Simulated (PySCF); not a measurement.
# PBE0/STO-6G run of BH4O− (SMILES [BH3-]O)

Aim: the energy change on altering one bond length of BH4O− at PBE0/STO-6G, from 2 runs. The job is set up through a Python script.

The calculation is run with PySCF 2.14.0.

7 further runs of the same task are left out: 7 set aside as unsound or not needed.

## (1) The structure to begin with

BH4O−: 6 atoms, total charge -1, spin state singlet. As SMILES, `[BH3-]O`. The coordinates come from a GFN2-xTB relaxation.

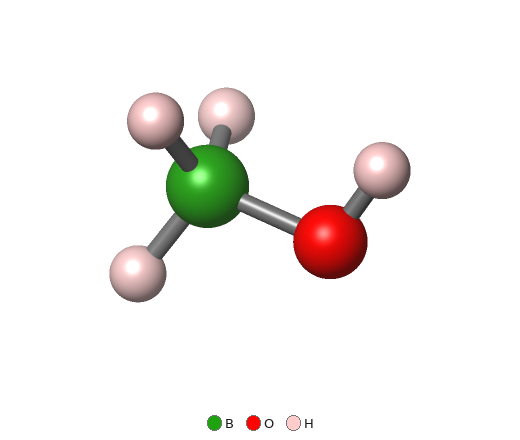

The structure, seen from a chosen angle (boron green, oxygen red, hydrogen pink).

## (2) The energy at PBE0/STO-6G

Contents of job.py:

```python
from pyscf import gto, dft

molecule = gto.Mole()
molecule.atom = [
    ('B', (-0.074670, -0.173680, -0.316420)),
    ('O', (-0.013550, 1.016190, 0.603980)),
    ('H', (1.062740, -0.650510, -0.499740)),
    ('H', (-0.542300, 0.195170, -1.379270)),
    ('H', (-0.789000, -1.072510, 0.169030)),
    ('H', (0.356770, 0.685330, 1.422430)),
]
molecule.charge = -1
molecule.verbose = 3
molecule.max_memory = 1860
molecule.basis = 'sto-6g'
molecule.spin = 0
molecule.build()

mf = dft.RKS(molecule)
mf.xc = 'pbe0'
mf.grids.level = 5
mf.conv_tol = 1e-10
mf.kernel()
if not mf.converged:
    mf = mf.newton().run(mf.mo_coeff, mf.mo_occ)

etot = mf.e_tot
print('E(%s) = %.9f' % ('PBE0', etot))
```

Command:

```
$ OMP_NUM_THREADS=1 python job.py
```

The log of the run:

```text
converged SCF energy = -101.880234211864
E(PBE0) = -101.880234212
```

Wall time 2.7 s (1 thread of Arm Neoverse V1, shared host); peak memory 0.18 GiB.

## (3) The distorted shape at the same level

Contents of geometry.xyz:

```xyz
6

B     -0.643376     0.064735    -0.224760
O     -0.582256     1.254605     0.695640
H      1.062740    -0.650510    -0.499740
H     -1.111006     0.433585    -1.287610
H     -1.357706    -0.834095     0.260690
H     -0.211936     0.923745     1.514090
```

Contents of calc.py:

```python
from pyscf import gto, dft

system = gto.M(
    atom='geometry.xyz',
    max_memory=1860,
    spin=0,
    basis='sto-6g',
    verbose=3,
    charge=-1,
)

ks = dft.RKS(system, xc='pbe0')
ks.grids.level = 5
ks.conv_tol = 1e-10
ks.kernel()
if not ks.converged:
    ks = ks.newton().run(ks.mo_coeff, ks.mo_occ)

e_tot = ks.e_tot
print('E = %.10f Eh' % e_tot)
```

Command:

```
$ OMP_NUM_THREADS=1 python calc.py
```

The log of the run:

```text
converged SCF energy = -101.794222537301
E = -101.7942225373 Eh
```

It took 2.9 s on 1 thread of Arm Neoverse V1, shared host; peak memory 0.18 GiB.

## (4) Summary of results

Level: PBE0/STO-6G.

| quantity | value |
| --- | --- |
| first shape: total energy | -101.88023 Eh |
| first shape: HOMO energy | 4.66 eV |
| first shape: LUMO energy | 18.29 eV |
| first shape: HOMO–LUMO gap (to an unbound level, set by the basis) | 13.63 eV |
| distorted shape: total energy | -101.79422 Eh |
| distorted shape: HOMO energy | 4.27 eV |
| distorted shape: LUMO energy | 13.71 eV |
| distorted shape: HOMO–LUMO gap (to an unbound level, set by the basis) | 9.43 eV |
| energy change with the B1–H3 bond stretched from 1.247 to 1.870 Å | 2.340 eV |

**Reading.** With the B1–H3 bond stretched from 1.247 to 1.870 Å the energy rises by 2.34 eV (226 kJ/mol). The first shape isn't relaxed at this level, so the change isn't measured from a minimum. The minimal basis adds a large error of its own. Mulliken charges (first shape) run from -0.43 on O2 to +0.10 on H6; they depend strongly on the basis. The HOMO (first shape) lies at positive energy, 4.66 eV; only total energies tell whether the electron is bound. The HOMO (distorted shape) lies at positive energy, 4.27 eV; only total energies tell whether the electron is bound.
